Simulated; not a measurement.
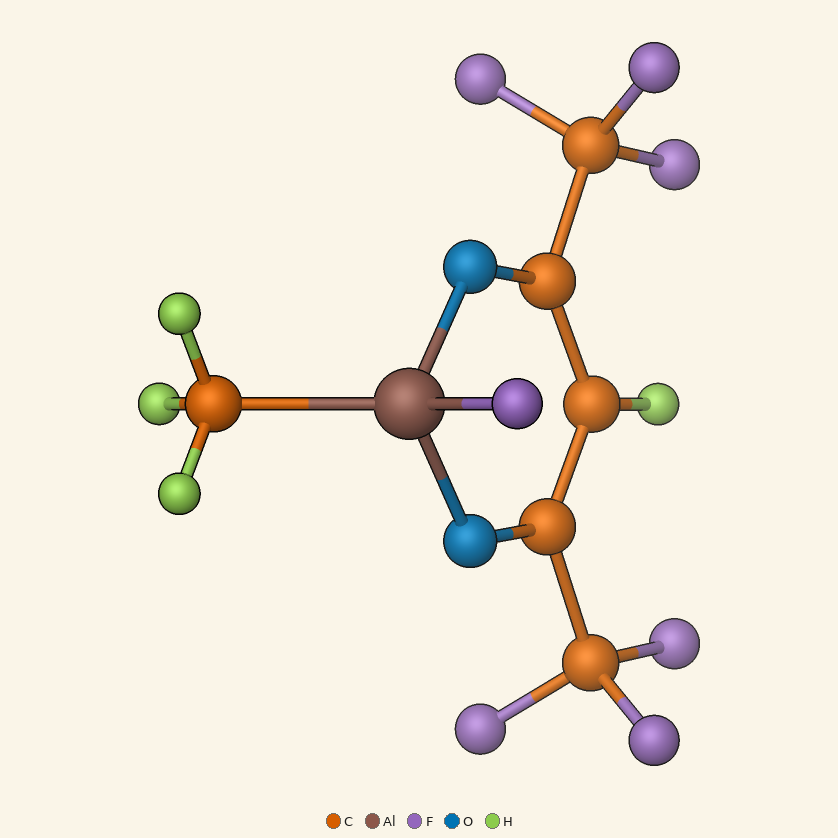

The structure as it stands in the input.

The calculation was set up as follows.

```yaml
crystal:
  periodic: [false, false, false]
  atoms:
    - {symbol: C, position_ang: [-1.705006, -0.955021, 2.648914]}
    - {symbol: Al, position_ang: [-0.117274, -0.231421, 1.827855]}
    - {symbol: F, position_ang: [1.215778, 0.216349, 2.701125]}
    - {symbol: O, position_ang: [-0.465031, 1.194227, 0.707019]}
    - {symbol: C, position_ang: [-0.083695, 1.319041, -0.485820]}
    - {symbol: C, position_ang: [-0.420174, 2.684326, -1.101616]}
    - {symbol: F, position_ang: [-1.739002, 2.855452, -1.111225]}
    - {symbol: F, position_ang: [0.024113, 2.788197, -2.351723]}
    - {symbol: F, position_ang: [0.128327, 3.653576, -0.379732]}
    - {symbol: C, position_ang: [0.562520, 0.357179, -1.251267]}
    - {symbol: C, position_ang: [0.809689, -0.898756, -0.712536]}
    - {symbol: C, position_ang: [1.460969, -1.985665, -1.579055]}
    - {symbol: F, position_ang: [1.765765, -1.535773, -2.793849]}
    - {symbol: F, position_ang: [0.623944, -3.010743, -1.710898]}
    - {symbol: F, position_ang: [2.574306, -2.418498, -1.000614]}
    - {symbol: O, position_ang: [0.531994, -1.280611, 0.454041]}
    - {symbol: H, position_ang: [-2.477584, -1.190745, 1.911634]}
    - {symbol: H, position_ang: [-1.485014, -1.874844, 3.198200]}
    - {symbol: H, position_ang: [-2.139141, -0.250938, 3.364442]}
    - {symbol: H, position_ang: [0.842513, 0.573965, -2.268595]}
basis:
  gaussian: {orbitals: def2-SVP}
hamiltonian: {xc: {name: BLYP}}
md: {timestep: 1 fs, n_steps: 30, ensemble: nve, temperature: 700, initial_velocities: maxwell_boltzmann, seed: 818}
```

Command:

```sh
dft run in.yaml --threads 11 --pin off --events-out ev --progress --plain --max-ram 174080MiB --backend cuda --devices 0, --max-vram 75GiB
```

Output (its end):

```
mean field -35971.05612031 eV, -1321.9119303638 hartree, gradient 2.0e-5 eV, S^2 0.000000; 0 other end points of the search recorded, 0 dependent functions left out
the calculation of the forces begins
reference -35971.05653000 eV, -1321.9119454196 hartree; 66, 66 occupied and 182, 182 virtual orbitals, 2695 factors
2695 factors; their error is unknown
mean field -35971.05612031 eV, -1321.9119303638 hartree, gradient 2.8e-5 eV, S^2 0.000000; 1 other end points of the search recorded, 0 dependent functions left out
the calculation of the forces begins
reference -35971.05653000 eV, -1321.9119454196 hartree; 66, 66 occupied and 182, 182 virtual orbitals, 2695 factors
md step    30: t =    30.00 fs  T =   283.5 K  F+E_penalty+E_count = -35971.05612031 eV  E_kin = 0.659592 eV  conserved = -35970.39652871 eV  (37 SCF iters)
Total energy: -35971.05653000 eV, -1321.9119454196 hartree
Atom 0 at    -1.742610    -1.094540     2.525652 Å, force     0.344792     0.161353     1.385281 eV/Å
Atom 1 at    -0.063910    -0.140222     1.926082 Å, force    -2.669600    -1.674921    -2.267361 eV/Å
Atom 2 at     1.147216     0.177642     2.950807 Å, force     1.580354     0.525689     1.204934 eV/Å
Atom 3 at    -0.391252     1.289868     0.747945 Å, force     0.292341    -0.029505     0.381896 eV/Å
Atom 4 at    -0.031753     1.415190    -0.479752 Å, force    -0.783145    -2.350210     0.289757 eV/Å
Atom 5 at    -0.455648     2.684899    -1.104435 Å, force     0.061925     0.606013    -0.456623 eV/Å
Atom 6 at    -1.811529     2.830247    -1.104436 Å, force     0.598539     0.099724    -0.201299 eV/Å
Atom 7 at     0.034461     2.736304    -2.369505 Å, force    -0.516044     0.635557    -0.334668 eV/Å
Atom 8 at     0.118056     3.650590    -0.381265 Å, force    -0.069341     1.272556     0.158997 eV/Å
Atom 9 at     0.517525     0.408173    -1.308885 Å, force     1.636347     1.188173     0.092543 eV/Å
Atom 10 at     0.900206    -0.821263    -0.774267 Å, force    -1.277151    -1.855212    -0.006560 eV/Å
Atom 11 at     1.470792    -2.026011    -1.677778 Å, force    -0.364514     1.322288     0.700757 eV/Å
Atom 12 at     1.838561    -1.754323    -2.983160 Å, force    -0.581942    -0.147064     1.369389 eV/Å
Atom 13 at     0.459123    -2.978828    -1.685794 Å, force     1.737136     0.479009    -0.098380 eV/Å
Atom 14 at     2.601584    -2.356514    -0.979184 Å, force    -0.549049    -1.074677    -0.798118 eV/Å
Atom 15 at     0.578343    -1.240700     0.404098 Å, force     0.657889     0.716932    -0.047576 eV/Å
Atom 16 at    -2.194882    -1.938158     1.973776 Å, force     0.069621     0.264910    -0.856167 eV/Å
Atom 17 at    -1.336478    -1.729922     3.416630 Å, force    -0.781917     1.254616    -0.388294 eV/Å
Atom 18 at    -2.617344    -0.374960     2.802314 Å, force     1.234590    -1.044968     0.098888 eV/Å
Atom 19 at     1.024826     0.755822    -2.223524 Å, force    -0.620830    -0.350260    -0.227395 eV/Å
Dipole moment:    -0.016544     0.128478    -0.432619 e Å
```

The calculation finished and met its thresholds.

The calculation behind this (20 atoms in its input) took 29 s (wall time) on one NVIDIA H100 GPU, with 11 threads of AMD EPYC 7R13. The host was shared, so the time is rough. The program was a development build.
